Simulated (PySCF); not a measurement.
# C3H14BNSi (SMILES [BH3-][NH2+]CCC[SiH3]): what the fields show

```yaml
atoms:
  - { symbol: B, position_ang: [-3.3492, -0.1266, 0.0796] }
  - { symbol: N, position_ang: [-1.8380, 0.4790, 0.3255] }
  - { symbol: C, position_ang: [-0.7564, -0.3168, -0.2487] }
  - { symbol: C, position_ang: [0.6226, 0.2899, 0.0089] }
  - { symbol: C, position_ang: [1.7375, -0.5564, -0.5978] }
  - { symbol: Si, position_ang: [3.4709, 0.1732, -0.2946] }
  - { symbol: H, position_ang: [-4.0813, 0.6508, 0.6123] }
  - { symbol: H, position_ang: [-3.3644, -1.2021, 0.5925] }
  - { symbol: H, position_ang: [-3.5018, -0.1713, -1.1013] }
  - { symbol: H, position_ang: [-1.8376, 1.4146, -0.0700] }
  - { symbol: H, position_ang: [-1.7231, 0.5588, 1.3316] }
  - { symbol: H, position_ang: [-0.8181, -1.3197, 0.1796] }
  - { symbol: H, position_ang: [-0.9410, -0.4036, -1.3218] }
  - { symbol: H, position_ang: [0.7822, 0.3804, 1.0874] }
  - { symbol: H, position_ang: [0.6601, 1.2972, -0.4163] }
  - { symbol: H, position_ang: [1.6813, -1.5641, -0.1824] }
  - { symbol: H, position_ang: [1.5597, -0.6574, -1.6700] }
  - { symbol: H, position_ang: [3.5268, 1.5125, -0.8850] }
  - { symbol: H, position_ang: [4.4713, -0.6976, -0.9077] }
  - { symbol: H, position_ang: [3.6934, 0.2701, 1.1498] }
```

Geometry: GFN2-xTB.

Computed with PBE0/pcSseg-1, SCF density, gas phase, non-relativistic (PySCF).

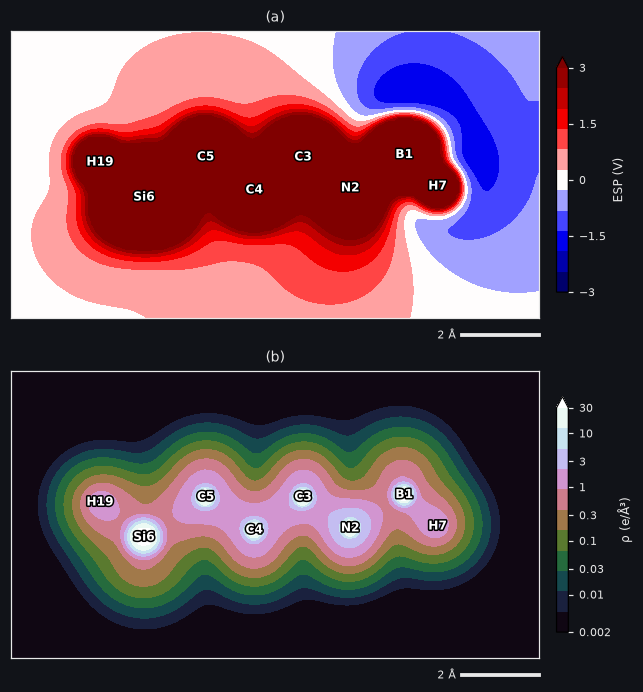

Figure 1. (a) molecular electrostatic potential; (b) total electron density on the plane of atoms B1, N2 and C3.

What does the map show?

- Atoms in the plane: B, N, C, Si and H.
- C–N (1.46 Å): ρ at the midpoint is about 1.9 e/Å³.
- C–C (1.53 Å): ρ at the midpoint is about 1.6 e/Å³.
- B–N (1.65 Å): ρ is about 1.1 e/Å³ halfway.
- C–Si (1.91 Å): ρ is about 0.91 e/Å³ halfway.
- B–H (1.19 Å): ρ at the midpoint is about 1.2 e/Å³.
- In this plane, outside the dense part of the molecule, the potential is most negative (−1.9 V) near H9, which lies off the plane.

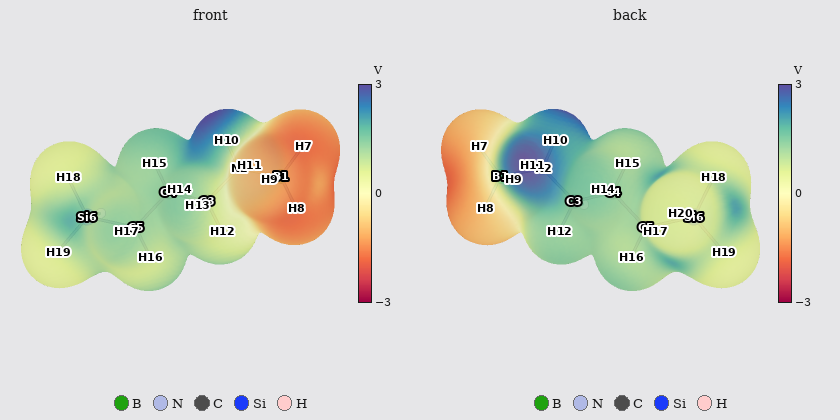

Figure 2. The electrostatic potential painted on the density surface at 0.004 e/bohr³, seen from the front and from behind; red is negative and blue positive.

Describe the electrostatic potential map.

The most negative region (about −1.8 V) lies over H7, the most positive (about +2.9 V) over H10 and H11.

Run time: the PBE0/pcSseg-1 NMR shielding run behind this (20 atoms in its input) needed 60 s on one thread of Arm Neoverse N1, with a peak memory of 0.82 GiB. The host was shared with other jobs, which can slow a run.
